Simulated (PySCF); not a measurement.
## Run report: C5H4FN3, excited-state calculation

System: C5H4FN3, SMILES C=Cc1ncnc(F)n1.
Method: TDDFT PBE0/def2-SVPD, vertical, gas phase, core orbitals frozen in the response (PySCF 2.14.0).

The geometry comes from this level: GFN2-xTB.

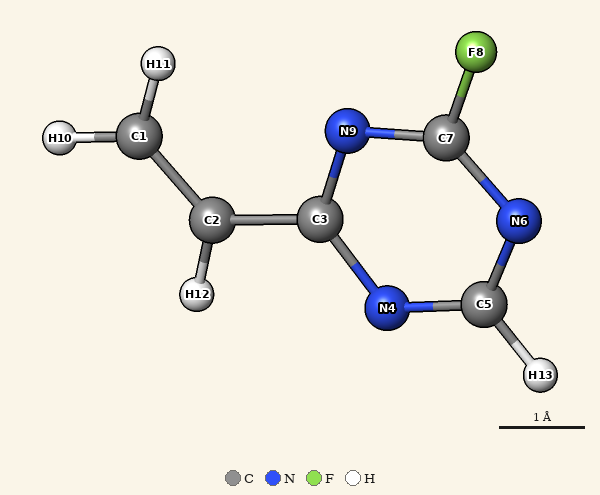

Figure 1. The structure as given in the input (ball-and-stick view, seen at a tilt; atoms are numbered from 1 in the order of the input). Bond lengths as drawn: C–C 1.33 to 1.45 Å, C–F 1.32 Å, C–H 1.08 Å and C–N 1.31 to 1.34 Å.

**Input file**
```
{"job": {"kind": "uv", "xc": "PBE0", "basis": "def2-SVPD", "nstates": 6, "ntriplets": 2}, "charge": 0, "multiplicity": 1}
C     -2.426840     0.529367     0.467119
C     -1.609582    -0.409806     0.002437
C     -0.167050    -0.251233    -0.015614
N      0.560959    -1.258666    -0.503118
C      1.863649    -1.080580    -0.504325
N      2.491330     0.000193    -0.066714
C      1.678004     0.930443     0.391876
F      2.244475     2.036117     0.844274
N      0.370901     0.881337     0.448130
H     -3.495238     0.399069     0.473975
H     -2.032359     1.454801     0.852036
H     -1.962684    -1.351022    -0.391717
H      2.480046    -1.879534    -0.894679
```

The first line tells a small driver script what to run in PySCF; the rest is the geometry in Å.

Run on 1 CPU thread, shared host.

Run as:
```bash
OMP_NUM_THREADS=1 python <driver script> task.json out
```

**The program's output**
```
coarse grid: 12184 points
cycle   1  E = -456.0585250283  dE =  1.791e+00  |g| = 6.699e-01  |ddm| = 6.986e+00
cycle   2  E = -455.9803264164  dE =  7.820e-02  |g| = 9.462e-01  |ddm| = 3.207e+00
cycle   3  E = -456.1516804871  dE = -1.714e-01  |g| = 5.874e-02  |ddm| = 1.912e+00
cycle   4  E = -456.1519205940  dE = -2.401e-04  |g| = 4.933e-02  |ddm| = 1.907e-01
cycle   5  E = -456.1524565623  dE = -5.360e-04  |g| = 1.182e-02  |ddm| = 1.120e-01
cycle   6  E = -456.1524844689  dE = -2.791e-05  |g| = 3.914e-03  |ddm| = 2.922e-02
cycle   7  E = -456.1524879262  dE = -3.457e-06  |g| = 1.144e-03  |ddm| = 7.960e-03
final grid: 122112 points
cycle   8  E = -456.2057462489  dE = -3.362e-05  |g| = 6.761e-03  |ddm| = 1.176e-01
cycle   9  E = -456.2057381179  dE =  8.131e-06  |g| = 9.398e-03  |ddm| = 3.351e-02
cycle  10  E = -456.2057570633  dE = -1.895e-05  |g| = 1.475e-03  |ddm| = 1.779e-02
cycle  11  E = -456.2057575460  dE = -4.827e-07  |g| = 3.423e-04  |ddm| = 2.643e-03
cycle  12  E = -456.2057575695  dE = -2.347e-08  |g| = 1.839e-04  |ddm| = 8.879e-04
cycle  13  E = -456.2057575765  dE = -7.052e-09  |g| = 3.642e-05  |ddm| = 3.513e-04
cycle  14  E = -456.2057575768  dE = -2.884e-10  |g| = 1.505e-05  |ddm| = 8.779e-05
```

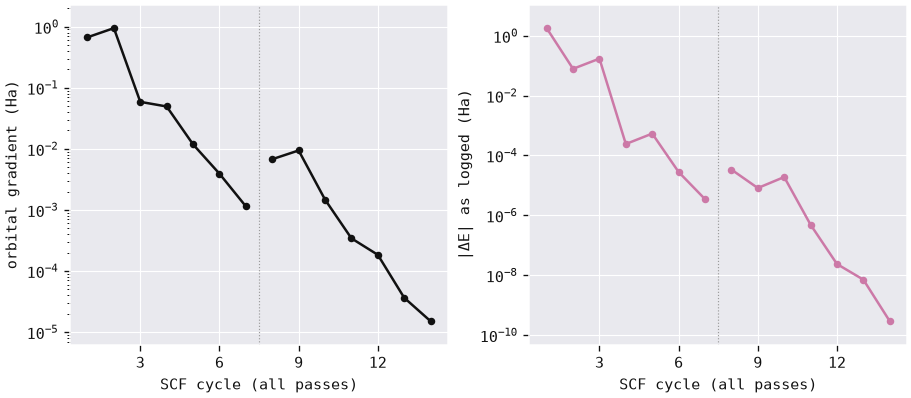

Figure 2. Convergence of the self-consistent field: orbital gradient and size of the energy change against the SCF cycle. The dotted line marks the change from a coarse to the final integration grid. The first 7 cycles use a coarse grid, the final grid takes over at cycle 8, and the field converges after 14 cycles in all.

```
converged SCF energy = -456.2057575768

Static polarisability (au): isotropic 78.986, principal 44.700 79.446 112.813

Singlet excitations
state   eV       nm        f      main configurations
  1   4.2755    290.0   0.00082   H-1->L 0.96
  2   4.4588    278.1   0.00303   H-2->L 0.95
  3   5.1748    239.6   0.00328   H-1->L+1 0.99
  4   5.2388    236.7   0.29206   H->L 0.85, H->L+1 0.11
  5   5.2545    236.0   0.00081   H-2->L+1 0.98
  6   5.6995    217.5   0.11340   H->L+1 0.53, H-3->L 0.32, H->L 0.12

Triplet excitations (Tamm-Dancoff, eV): 3.3579 3.9320
```

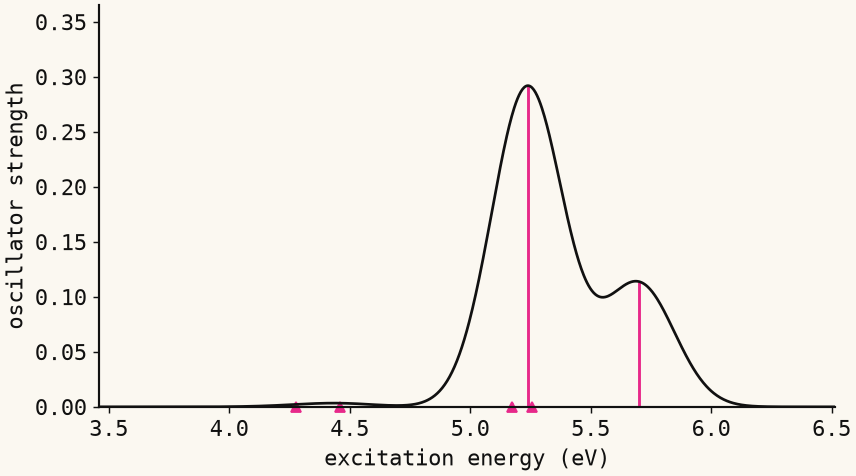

Figure 3. Computed excitations as sticks (degenerate states added up, dark ones marked on the axis), with a Gaussian envelope of 0.35 eV full width at half maximum, scaled to the tallest. Of the 6 states the lowest lies at 4.28 eV (f = 0.001); the strongest line is at 5.24 eV, or 237 nm (f = 0.292).

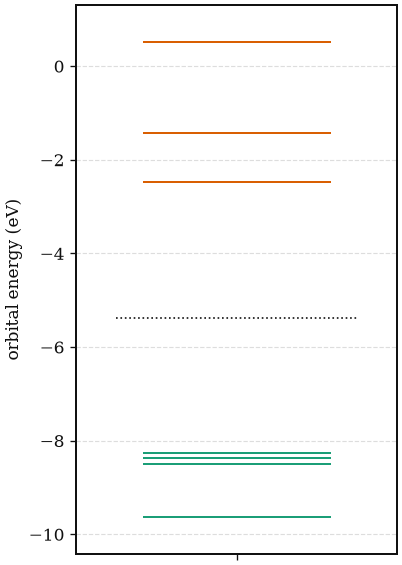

Figure 4. Orbital energies near the frontier; the dotted line parts filled from empty levels, and levels within 0.02 eV of each other stand side by side. Highest filled −8.27 eV, lowest empty −2.48 eV, 5.79 eV apart.

**Key numbers**

| quantity | value |
| --- | --- |
| outcome | converged |
| total energy | −456.205758 hartree |
| HOMO | −8.27 eV |
| LUMO | −2.48 eV |
| dipole moment | 2.27 D |
| mean polarisability | 78.99 a.u. |
| lowest singlet excitation | 4.28 eV |
| wall time | 27 s |
| peak memory | 0.86 GiB |

Hardware: one thread of Arm Neoverse V2. The machine was shared with other jobs.
